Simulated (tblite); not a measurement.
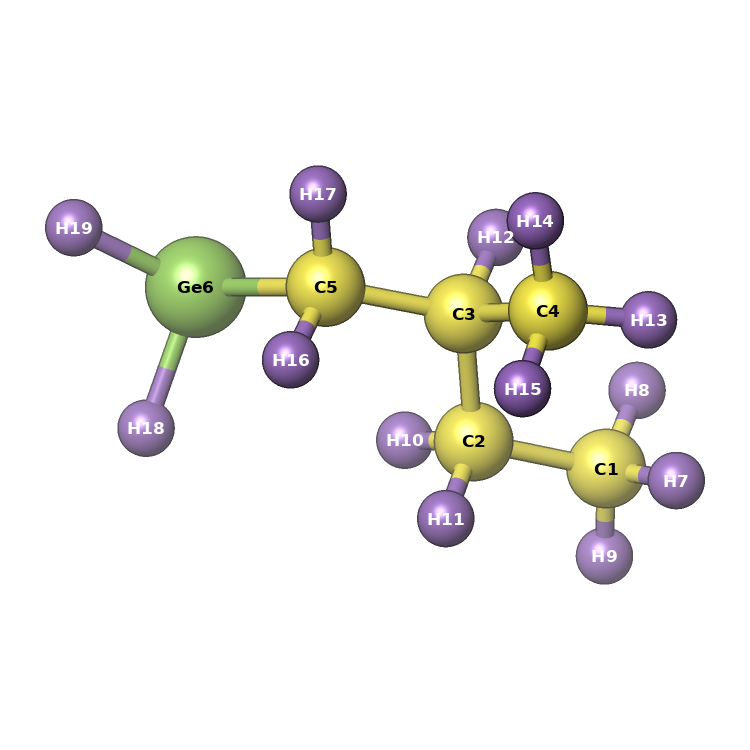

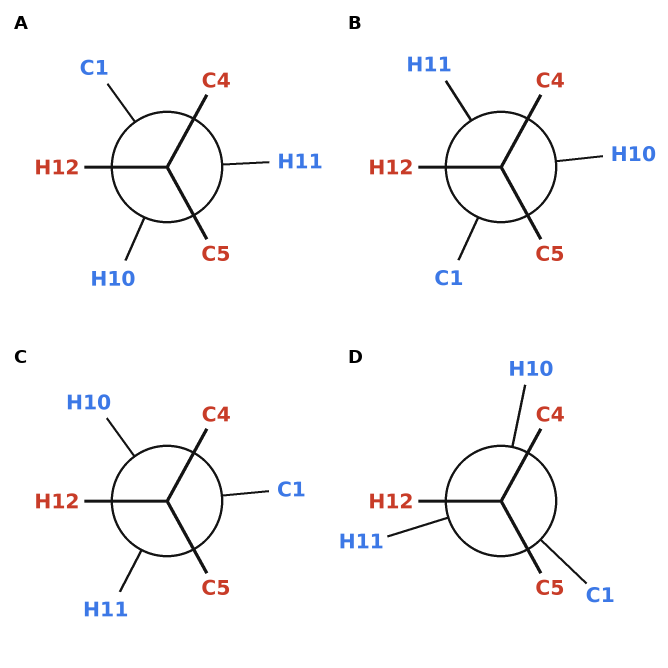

Distant atoms are faded towards the background colour. Bonds that would overlap in a projection are set slightly apart. Charge 0, doublet. Computed geometry: GFN2-xTB optimisation. A GFN2-xTB frequency run at this geometry shows a minimum.

**Which Newman projection shows the view along C3–C2, with C3 in front?**

A. The torsion angle C4–C3–C2–C1 is −64°, synclinal (gauche).

The GFN2-xTB harmonic vibrations run behind this (19 atoms in its input) took 0.59 s (wall time) on one thread of Arm Neoverse V1, with a peak memory of 0.18 GiB. The host was shared with other jobs, which can slow a run.
